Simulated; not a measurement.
# Phonons of Os-Pt-Os stack of (100) layers, part 2 of 3

The plan: relax Os-Pt-Os stack of (100) layers, check its phonons, and, if the lattice is stable, compute its Eliashberg function and ρ(T).

DFT PBE, scalar-relativistic, plane waves, PAW; PAW set soft_1.

So far: Set-up; Relaxation.

### 3. Tight relaxation

No force is left; the cell is relaxed once more with another smearing and tight thresholds.

File input.yaml:

```yaml
crystal:
  lattice:
    - [2.615561927, 0.0, 0.0]
    - [0.0, 2.615561927, 0.0]
    - [0.0, 0.0, 31.6399998672]
  atoms:
    - { symbol: Os, position: [0.0, 0.0, 0.1704791667] }
    - { symbol: Pt, position: [0.5, 0.5, 0.2357774978] }
    - { symbol: Os, position: [0.0, 0.0, 0.301075829] }
  periodic: [true, true, false]
kpoints:
  mp_grid: { grid: [12, 12, 1] }
hamiltonian:
  xc: pbe
  pseudopotentials: { kind: paw, paw: { folder: soft_1 } }
scf:
  occupations: { method: methfessel_paxton, width: 0.2 }
output:
  forces: true
  stress: true
  eigenvalues: true
relax:
  adjacent_minimum: "off"
  f_tol: 0.001
  max_steps: 60
  cell: { stress_2d_tol: 0.002 }
```

Started as:

```sh
> dft run input.yaml --threads 4 --pin off --max-ram 20480MiB --backend cpu --events-out ev --progress --plain --runs-dir out
```

Numbers of over 12 decimals in the logs are rounded to 6 here.

What it wrote:

```text
[the first part of the log is left out]
  E_vxc        = -758.243058  (∫ρ·V_xc dr)
  E_paw        = -27579.067009  (= ΣΔE_a)
  E_vpaw       = -818.373425  (= ΣTr[D̂ρ^β])
  E_aug_tail   = 0.002066  (compensation charges beyond the density's cutoff)
  E_ewald      = 92590.973241
  E_smearing   = -0.002807  (= −TS)
  E_closure    = -0.000000  (closes the sum)
  Σ components = -35292.427887   (vs F -35292.427887, Δ=0.00e0)
[...]
--- 2D stress c σ (N/m, compression-positive) ---
        0.000015       0.000000       0.000000
        0.000000       0.000015       0.000000
        0.000000       0.000000       0.000000
  P = ½ c Tr σ = 0.0000 N/m
--- Band table (eV; the first three rows and the last of 28) ---
[...]
--- Relaxed structure (6 steps of the walk, 6 accepted, 2 SCFs on fresh bases) ---
[...]
cell:  # Å, volume = 214.2326 Å³
    - [2.602103, 0, 0.0]
    - [0, 2.602103, 0.0]
    - [0.0, 0.0, 31.6399998672]
  atoms:
    - { symbol: Os, position: [0, 0, 0.169616] }
    - { symbol: Pt, position: [0.5, 0.5, 0.235777] }
    - { symbol: Os, position: [0, 0, 0.301939] }
```

Elapsed: 30 s, on 4 threads of Arm Neoverse V1, shared host; peak memory 0.61 GiB.

Step by step:

| step | energy less that of the first step (eV) | largest force component (eV/Å) | volume (Å³) |
| --- | --- | --- | --- |
| 1 | 0.0000 | 0.0928 | 216.45 |
| 2 | -0.0050 | 0.0415 | 214.22 |
| 3 | -0.0050 | 0.0300 | 213.94 |
| 4 | -0.0052 | 0.0004 | 214.25 |
| 5 | -0.0052 | 0.0000 | 214.23 |
| 6 | -0.0048 | 0.0001 | 214.23 |
| 7 | -0.0048 | 0.0000 | 214.23 |
| 8 | -0.0048 | 0.0000 | 214.23 |

The log counts 2 steps on a newly chosen plane-wave basis, not all of them marked here; energy and pressure can jump at such steps.

| cell as run | before | after | change |
| --- | --- | --- | --- |
| a (Å) | 2.616 | 2.602 | -0.5 % |
| b (Å) | 2.616 | 2.602 | -0.5 % |

The atoms that moved most (Å, along periodic axes as changes of fractional coordinates times the final cell, across vacuum about the mean position):

| atom | dx | dy | dz | length |
| --- | --- | --- | --- | --- |
| Os3 | 0.000 | 0.000 | 0.027 | 0.027 |
| Os1 | 0.000 | 0.000 | -0.027 | 0.027 |

The relaxed structure:

```xyz
3
Lattice="2.6021 0.0000 0.0000 0.0000 2.6021 0.0000 0.0000 0.0000 31.6400" Properties=species:S:1:pos:R:3
Os    0.0000    0.0000    5.3667
Pt    1.3011    1.3011    7.4600
Os    0.0000    0.0000    9.5533
```

### 4. Phonons: q 2×2×1, k 6×6×1

Couplings are defined for a stable lattice alone, so phonons come first.

File input.yaml:

```yaml
crystal:
  lattice:
    - [2.6021033554, 0.0, 0.0]
    - [0.0, 2.6021033554, 0.0]
    - [0.0, 0.0, 31.6399998672]
  atoms:
    - { symbol: Os, position: [0.0, 0.0, 0.1696164383] }
    - { symbol: Pt, position: [0.5, 0.5, 0.2357774978] }
    - { symbol: Os, position: [0.0, 0.0, 0.3019385574] }
  periodic: [true, true, false]
kpoints:
  mp_grid: { grid: [6, 6, 1] }
hamiltonian:
  xc: pbe
  pseudopotentials: { kind: paw, paw: { folder: soft_1 } }
scf:
  occupations: { method: methfessel_paxton, width: 0.2 }
output:
  eigenvalues: true
phonons:
  method: dfpt
  qmesh: [2, 2, 1]
  temperatures: { t_max: 1000, t_step: 50 }
  qpath:
    path: [[0.0, 0.0, 0.0], [0.0, 0.5, 0.0], [0.5, 0.5, 0.0], [0.0, 0.0, 0.0]]
    npoints: 10
```

What it wrote:

```text
Warning: crystal.symmetry: narrowed to the stabiliser of the run's FFT grids — unitary ops 16 → 8. A phonons.method: dfpt run fills in the rows of the dynamical matrix that it does not solve by its symmetry operations, which is exact only for operations that map its FFT grids onto themselves: filled in by any other, the frequencies could depend on the order in which like atoms are typed, or, by more than the grids' own error, on where the crystal sits among the grids' points. Excluded: 8 operations. The run can therefore solve more perturbations, solve them on more k-points, or both, and cost more. [rest of the remark cut]
[...]
Crystal: 3 atoms, lattice volume = 214.233 Å³
Basis set: ecut = 420 eV, 4221 PW (Γ), exchange–correlation on 36×36×432 points (8 copies of the dense FFT grid, shifted against one another)
Bands: 30, of which v1, the nominal top of the filled ones, is band 25 counted from 1 (24 counted from 0)
Symmetry: 16 space group operations
k-points: 10 of 36 (irreducible under 8 space group operations)
[...]
SCF iter   1: F=—  HF=-35294.144027 eV  |F-HF|=—  |Δ(HF+E_count)|=         —  Δρ=6.89e-2  dr2=2.78e1  ethr=3.10e-3  ⟨swp⟩=13.1  Hψ=2288  notcnv=0
[...]
SCF iter  13: F=-35292.127627 eV  HF=-35292.127627 eV  |F-HF|=3.06e-10  |Δ(HF+E_count)|=   1.09e-9  S|Δr|=    0.00e0  Δρ=4.69e-8  dr2=8.33e-12  ethr=1.00e-12  ⟨swp⟩=17.4  Hψ=2565  notcnv=0
SCF 1 converged in 13 iterations: F = -35292.127627 eV  dr2 = 8.33e-12
[...]
phonons: the bands overlap, so this run is a metal and interpolates without the dipole-dipole term. If the crystal is really an insulator or semiconductor, its LO-TO splitting is missing
NSCF: frozen V_eff on 10 k-points
WARN: eigensolver did not converge (k=9): 1 band(s) unlocked after 2 eigensolves, warm-restarted (20 sweeps on the last) at ethr=2.23e-12 eV (storage-precision floor; scheduled 1.00e-12 eV) (lowest unlocked band 29, counted from 0; max residual 5.27e-5 eV among the unlocked bands, 5.27e-5 eV over every band; other slots of this pass that fall short are told together in one closing line; warning suppressed until the next SCF loop or pass starts)
[...]
DFPT response loops at q = (0, 0, 0) (fractional): preconditioner auto → none (partly filled bands, converged f_vac=0.735); β = 0.50; Broyden in place of MSR1
[...]
SCF converged after 13 iterations
Stability not checked: this state was not tested for a lower state beside it, because cold or Methfessel-Paxton smearing, or corrected tetrahedra, fill the levels in a way that the test cannot read (fill_not_monotonic; see scf.lower_state_search)
Free energy (F): -35292.127627 eV
[...]
Internal energy: -35292.122911 eV  (E = F + TS)
E sigma→0 (E₀):  -35292.126448 eV
Entropy (-TS):   -0.004716 eV (-1.572 meV/atom)
Fermi energy:    -5.712019 eV
[...]
--- Band table (eV; the first three rows and the last of 10) ---
  k-point 0: bands = [... 21 lower, -8.3228, -6.5582, -6.4311, -5.3092, -5.3092, -4.9978, -4.2778, -4.2778, ... 1 higher]
  k-point 1: bands = [... 21 lower, -7.6680, -7.2559, -7.1431, -6.6503, -4.9752, -4.6512, -4.4132, -4.3809, ... 1 higher]
  k-point 2: bands = [... 21 lower, -7.8843, -7.3561, -5.9519, -5.8728, -5.7853, -5.4856, -4.4809, -4.4580, ... 1 higher]
  k-point 9: bands = [... 21 lower, -6.3958, -5.9244, -4.7124, -4.6176, -1.4165, -1.4156, -1.1008, -1.1008, ... 1 higher]
--- Phonons (Γ-DFPT): 6 representative perturbations + reference (Σ response iterations 32) ---
  ASR residual: 1.818e-4 → 0.000e0 eV/Å²; symmetrization residual: 7.819e-5 eV/Å²
  The last average, over the group as it would stand without the narrowing to the FFT grids, took up to 7.161e-6 eV/Å² of the zone centre's force constants
  ASR residual per site (eV/Å²): 1.67e-4 1.29e-4 1.82e-4
  Γ frequencies (cm⁻¹): 0.00 0.00 0.00 54.30 54.30 110.12 112.76 112.76 122.28
--- Phonons (arbitrary-q DFPT): 3 irreducible q on the 2×2×1 mesh ---
  q = [0.0000, 0.0000, 0.0000] (star 1, of the zone-centre solve; hermiticity 2.21e-5, symmetrization 8.34e-12, taken by the last average 1.01e-6): -0.00 -0.00 -0.00 54.30 54.30 110.12 112.76 112.76 122.28
  q = [0.0000, -0.5000, 0.0000] (star 2, 9 solved perturbations on 16 of 36 k-point pairs; hermiticity 3.10e-6, symmetrization 7.41e-10, taken by the last average 6.85e-7): -122.93 -119.23 -93.68 -62.60 -27.05 -12.00 71.41 133.04 229.67
  q = [-0.5000, -0.5000, 0.0000] (star 1, 6 solved perturbations in 78 linear systems a pass and spin channel, the states on 16 of 36 k-point pairs; hermiticity 7.59e-7, symmetrization 7.14e-10, taken by the last average 1.99e-7): -127.83 -96.97 -96.97 -60.63 -60.63 40.26 113.51 223.73 223.73
  sum rule: each row above includes the acoustic sum rule's correction from the zone centre's row sums; it moved no ω² by more than (0.51 cm⁻¹)²
  mesh force constants: q→R imaginary residual 6.44e-18; ASR residual 1.818e-4 → 0.000e0 eV/Å²; symmetrization residual 7.105e-15 eV/Å²
  interpolated dispersion: 31 rows × 9 modes
  density of states and harmonic sums: on the 24×24×1 q-mesh, interpolated from the force constants of a 2×2×1 supercell (no non-analytic term)
  largest difference from the sums on the solved wave vectors: F 8.61e-2 eV, S 1.01e-4 and C_V 1.64e-5 eV/K
  zero-point energy: 0.030932 eV/cell   skipped modes (ω ≤ 0): 433, of them read as no rigid motion or as one in doubt: 430 (4.821e0 modes/cell left out, lowest -127.83 cm⁻¹)   left out of the sums: 5.36e-1 of the cell's modes: C_V's classical limit lies that fraction below 3 k_B per atom; for a crystal, a wire or a layer, F and S can be off by more, and a phonons.interpolated_qmesh denser along its periods is the remedy for the sampling
```

Wall time 91 s (4 threads); peak memory 0.84 GiB; 5.7 min of CPU time.

The column dr2 measures how far the density is from self-consistency, as an energy; F and HF (Harris–Foulkes) agree once it is small.

This step gave:

| Property | Result |
| --- | --- |
| share of imaginary modes in the plain interpolation between solved wavevectors | 0.5341 |
| highest frequency, solved or plainly interpolated | 229.7 cm⁻¹ |

Solved on the 2×2×1 mesh alone; all other wavevectors are interpolated. The phonon branches at the labelled points (cm⁻¹):

| point | branch 1 | branch 2 | branch 3 | branch 4 | branch 5 | branch 6 | branch 7 | branch 8 | branch 9 |
| --- | --- | --- | --- | --- | --- | --- | --- | --- | --- |
| Γ | 0 | 0 | 0 | 54 | 54 | 110 | 113 | 113 | 122 |
| X | -123 | -119 | -94 | -63 | -27 | -12 | 71 | 133 | 230 |
| M | -128 | -97 | -97 | -61 | -61 | 40 | 114 | 224 | 224 |
| Γ | 0 | 0 | 0 | 54 | 54 | 110 | 113 | 113 | 122 |

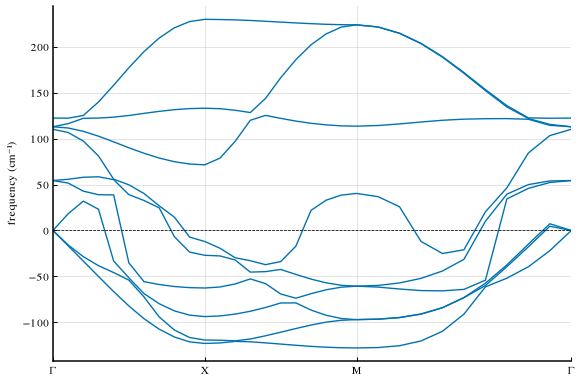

Phonon branches along the path.

Lowest modes at the softest wavevector of the mesh. Modes at q = (0.500, 0.500, 0.000), with each element's share of the kinetic energy (negative means imaginary):

| mode | frequency (cm⁻¹) | Os % | Pt % |
| --- | --- | --- | --- |
| 1 | -127.8 | 100 | 0 |
| 2 | -97.0 | 100 | 0 |
| 3 | -97.0 | 100 | 0 |
| 4 | -60.6 | 100 | 0 |
| 5 | -60.6 | 100 | 0 |
| 6 | 40.3 | 100 | 0 |

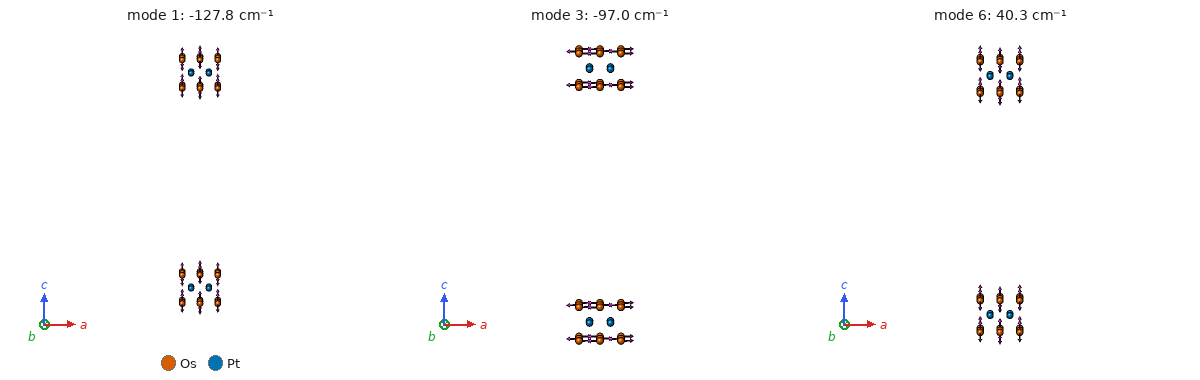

Displacement patterns of modes 1, 3 and 6 at q = (0.500, 0.500, 0.000); arrows are exaggerated. 2×2×2 cells are drawn. Some periodic images of atoms are drawn too.

Among the solved wavevectors the lowest mode, translations apart, is -128 cm⁻¹, imaginary.

### 5. Lattice stability: q 3×3×1, k 9×9×1

An imaginary mode on so few k-points may come from the sampling, so the phonons are repeated with another q and k mesh.

input.yaml, as its differences from that of step 4:

```diff
@@ -11,3 +11,3 @@
 kpoints:
-  mp_grid: { grid: [6, 6, 1] }
+  mp_grid: { grid: [9, 9, 1] }
 hamiltonian:
@@ -21,3 +21,3 @@
   method: dfpt
-  qmesh: [2, 2, 1]
+  qmesh: [3, 3, 1]
   temperatures: { t_max: 1000, t_step: 50 }
```

What it wrote:

```text
[...]
Crystal: 3 atoms, lattice volume = 214.233 Å³
Basis set: ecut = 420 eV, 4221 PW (Γ), exchange–correlation on 36×36×432 points (8 copies of the dense FFT grid, shifted against one another)
Bands: 30, of which v1, the nominal top of the filled ones, is band 25 counted from 1 (24 counted from 0)
Symmetry: 16 space group operations
k-points: 15 of 81 (irreducible under 8 space group operations)
[...]
SCF iter   1: F=—  HF=-35294.383228 eV  |F-HF|=—  |Δ(HF+E_count)|=         —  Δρ=6.79e-2  dr2=2.68e1  ethr=3.10e-3  ⟨swp⟩=12.1  Hψ=3370  notcnv=0
[...]
SCF iter  13: F=-35292.354387 eV  HF=-35292.354387 eV  |F-HF|=8.73e-11  |Δ(HF+E_count)|=  3.64e-10  S|Δr|=    0.00e0  Δρ=5.67e-8  dr2=7.95e-12  ethr=1.00e-12  ⟨swp⟩=17.1  Hψ=3906  notcnv=0
SCF 1 converged in 13 iterations: F = -35292.354387 eV  dr2 = 7.95e-12
[...]
SCF converged after 13 iterations
[...]
Free energy (F): -35292.354387 eV
[...]
Internal energy: -35292.340613 eV  (E = F + TS)
E sigma→0 (E₀):  -35292.350944 eV
Entropy (-TS):   -0.013774 eV (-4.591 meV/atom)
Fermi energy:    -5.689675 eV
[...]
--- Band table (eV; the first three rows and the last of 15) ---
  k-point 0: bands = [... 21 lower, -8.3270, -6.5631, -6.3859, -5.2998, -5.2998, -4.9847, -4.2594, -4.2594, ... 1 higher]
  k-point 1: bands = [... 21 lower, -7.7020, -6.9789, -6.8204, -6.2280, -5.0918, -4.7857, -4.3973, -3.9247, ... 1 higher]
  k-point 2: bands = [... 21 lower, -8.0210, -7.6357, -7.0453, -6.5101, -5.0386, -4.9200, -4.6320, -4.1781, ... 1 higher]
  k-point 14: bands = [... 21 lower, -6.3348, -5.7268, -5.0708, -4.8485, -2.6013, -2.1677, -1.9356, 0.2609, ... 1 higher]
[...]
ASR residual: 1.621e-4 → 0.000e0 eV/Å²; symmetrization residual: 2.578e-5 eV/Å²
[...]
ASR residual per site (eV/Å²): 8.65e-5 1.62e-4 8.15e-5
  Γ frequencies (cm⁻¹): 0.00 0.00 0.00 58.41 58.41 105.92 116.74 116.74 130.60
--- Phonons (arbitrary-q DFPT): 3 irreducible q on the 3×3×1 mesh ---
[...]
interpolated dispersion: 31 rows × 9 modes
[...]
```

Wall time 3.8 min (4 threads); peak memory 1.5 GiB.

This step gave:

```yaml
share_of_imaginary_modes_in_the_plain_interpolation_between_solved_wavevectors: 0.263
highest_frequency_solved_or_plainly_interpolated: 225.5 cm⁻¹
```

Solved on the 3×3×1 mesh alone; all other wavevectors are interpolated. Phonon branches along the path, in cm⁻¹:

| point | branch 1 | branch 2 | branch 3 | branch 4 | branch 5 | branch 6 | branch 7 | branch 8 | branch 9 |
| --- | --- | --- | --- | --- | --- | --- | --- | --- | --- |
| Γ | 0 | 0 | 0 | 58 | 58 | 106 | 117 | 117 | 131 |
| X | -95 | -56 | 34 | 49 | 79 | 93 | 100 | 127 | 226 |
| M | -89 | -89 | -20 | -20 | 94 | 133 | 142 | 218 | 218 |
| Γ | 0 | 0 | 0 | 58 | 58 | 106 | 117 | 117 | 131 |

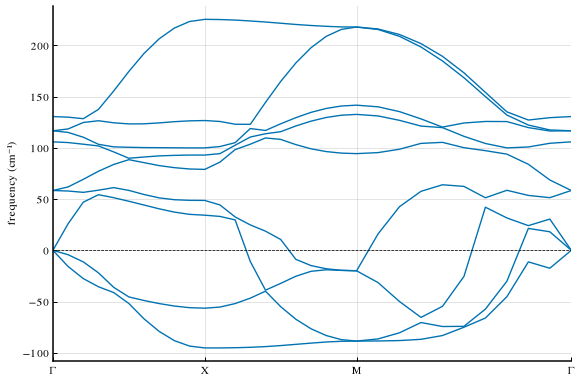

Phonon branches along the path.

Lowest modes at the softest wavevector of the mesh. The modes at q = (-0.333, -0.333, 0.000) (shares of kinetic energy by element, %) (negative means imaginary):

| mode | frequency (cm⁻¹) | Os % | Pt % |
| --- | --- | --- | --- |
| 1 | -86.1 | 100 | 0 |
| 2 | -69.3 | 100 | 0 |
| 3 | -66.0 | 97 | 3 |
| 4 | 60.6 | 65 | 35 |
| 5 | 105.9 | 50 | 50 |
| 6 | 119.9 | 84 | 16 |

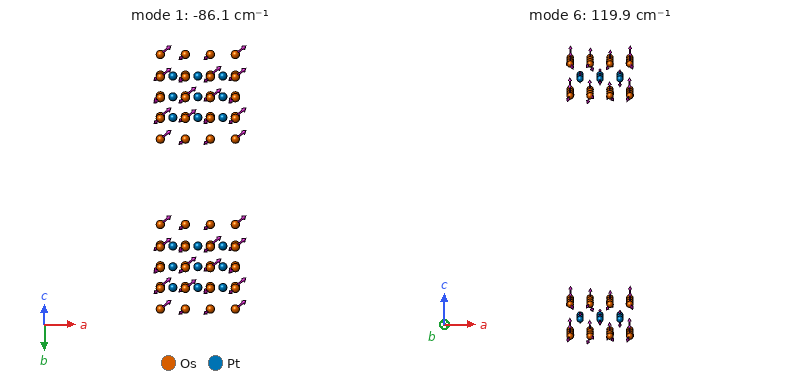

Displacement patterns of modes 1 and 6 at q = (-0.333, -0.333, 0.000); arrows are exaggerated. 3×3×2 cells are drawn. Some periodic images of atoms are drawn too.

The modes has structure finer than the step of the table below, so its rows give means over 20 cm⁻¹, whole bins alone (the curve runs from -105 to 242 cm⁻¹). Peaks (cm⁻¹: height): Os -89.7: 0.0520, -63.5: 0.0382, -54.8: 0.0429, -33.0: 0.0259, 45.5: 0.0540, 102.2: 0.0813, 124.0: 0.0599; Pt -54.8: 0.0093, 100.0: 0.0306, 124.0: 0.0680, 167.6: 0.0142, 220.0: 0.0340.

Phonopy on the run's constants, 21x21x1 mesh, Gaussian sigma 2.5 cm⁻¹. Table of modes by wavenumber; means over each step; values in 1/cm⁻¹/cell:

| wavenumber (cm⁻¹) | Os | Pt |
| --- | --- | --- |
| -80 | 0.0317 | 2.4e-4 |
| -60 | 0.0346 | 0.00419 |
| -40 | 0.0207 | 0.00260 |
| -20 | 0.00791 | 0.00135 |
| 0 | 0.00368 | 4.8e-4 |
| 20 | 0.0122 | 0.00133 |
| 40 | 0.0340 | 0.00367 |
| 60 | 0.0241 | 0.00538 |
| 80 | 0.00787 | 0.00578 |
| 100 | 0.0577 | 0.0210 |
| 120 | 0.0413 | 0.0354 |
| 140 | 0.00922 | 0.0109 |
| 160 | 5.5e-4 | 0.00966 |
| 180 | 4.7e-4 | 0.0106 |
| 200 | 4.6e-4 | 0.0146 |
| 220 | 5.3e-4 | 0.0226 |

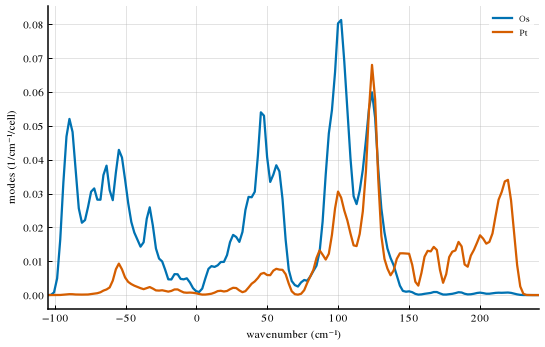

Modes, plotted against wavenumber.

[end of part 2 of 3]

[Logs are printed without paths, hosts, clocks, repeated set-up lines and the standing remarks that a program may print on its own settings, such as how far it seeks lower states.]

[Hosts, paths, dates, database ids (printed as entryN), source tags and the programs' standing remarks are cut or masked in the printed files.]
